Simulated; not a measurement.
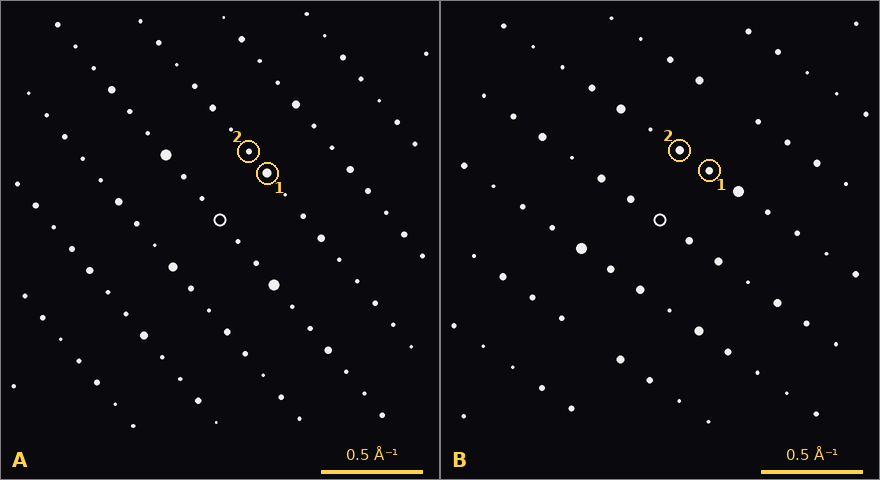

Kinematic electron diffraction patterns (300 kV, B = 0.5 Å², same scale) along [011] of the run's own cell, for the start and the end of one relaxation of CuH4Cl2F2 with DFT, PAW plane waves, r2scan. k mesh 4×4×6. The start is a generated model structure, and the relaxation ends in the nearest stationary point of its symmetry, not necessarily the ground state. Spot 1 is 0 -1 1 and spot 2 is 1 -1 1 in both.

Start structure:

```yaml
crystal:
  lattice:
    - [3.73314, 4.30895, 0.00000]
    - [3.73314, -4.30895, 0.00000]
    - [0.54745, 0.00000, -3.62844]
  atoms:
    - { symbol: Cu, position: [0.00000, 0.00000, 0.00000] }
    - { symbol: Cl, position: [0.23723, 0.23723, 0.44120] }
    - { symbol: Cl, position: [0.76277, 0.76277, 0.55880] }
    - { symbol: F, position: [0.23420, 0.76580, 0.00000] }
    - { symbol: F, position: [0.76580, 0.23420, 0.00000] }
    - { symbol: H, position: [0.40955, 0.80195, 0.97700] }
    - { symbol: H, position: [0.19805, 0.59045, 0.02300] }
    - { symbol: H, position: [0.59045, 0.19805, 0.02300] }
    - { symbol: H, position: [0.80195, 0.40955, 0.97700] }
```

> Which pattern belongs to the start structure, and which to the relaxed one?

B is the start: its cell gives d(1) = 2.900 Å, d(2) = 2.775 Å and an angle of 29.2°. A is the relaxed structure, with d(1) = 3.029 Å (+4.4 %), d(2) = 2.701 Å (-2.7 %) and 22.2°.

> Name reflections whose intensity changes strongly on relaxation.

1 -2 2 comes into sight; 3 0 0 goes from 0.24 to 100 % of the strongest spot; 1 1 -1 goes from 100 to 0.27 % of the strongest spot; 4 0 0 goes from 29 to 1.1 % of the strongest spot.

> Summarise the relaxation behind the change.

The volume changed by +40.8 % to 18.26 Å³ an atom; with the mean shift removed, the atoms moved by up to 1.19 Å relative to the cell; the space group stayed C2/m (No. 12); the free energy fell by 410 meV an atom. Relaxed cell: a = 7.166 Å, b = 7.166 Å, c = 3.230 Å, α = 95.42°, β = 95.42°, γ = 89.18°.

Run time: the run behind this (9 atoms in its input) needed 11 min on 2 threads of Arm Neoverse V1, with a peak memory of 0.85 GiB. Command: `dft run input.yaml --threads 2 --pin off --max-ram 2560MiB --backend cpu --events-out ev --progress --plain --runs-dir out`. The host was shared with other jobs. The program was a development build.
